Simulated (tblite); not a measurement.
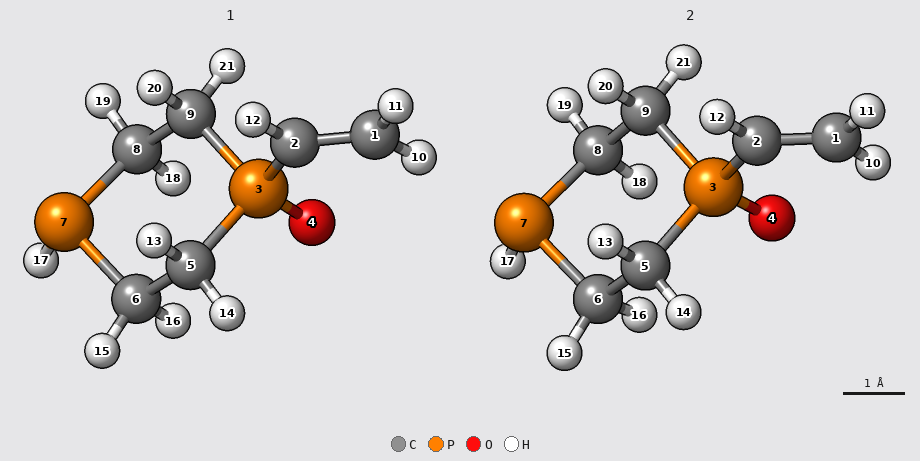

Two geometries of C6H12OP2, drawn at one scale. One is the start of a relaxation, the other its converged end. Style: ball-and-stick. Shown from a free direction.

These are results of GFN2-xTB geometry optimisation, gas phase (tblite 0.8.0), not measurements. 

Which one is relaxed?

Structure 2 is the relaxed one. The energy falls by 24.4 kJ/mol in 57 geometry steps. The largest move after the best rigid fit is that of H11, 0.26 Å. By element the largest moves are H 0.26 Å, O 0.15 Å, C 0.11 Å, P 0.10 Å. Among the contacts that change: C2–P3 1.750 → 1.813 Å, C1–C2 1.357 → 1.322 Å, P3–C5 1.813 → 1.842 Å, P3–O4 1.490 → 1.467 Å. Among the angles between lasting bonds that change: C2–P3–O4 123.4° → 114.9°, C1–C2–H12 118.6° → 122.9°, P3–C9–C8 111.8° → 107.7°.

Cost: the GFN2-xTB geometry optimisation behind this (21 atoms in its input) took 0.46 s on one thread of Arm Neoverse V2, with a peak memory of 0.18 GiB. The host was shared, so the time is rough.
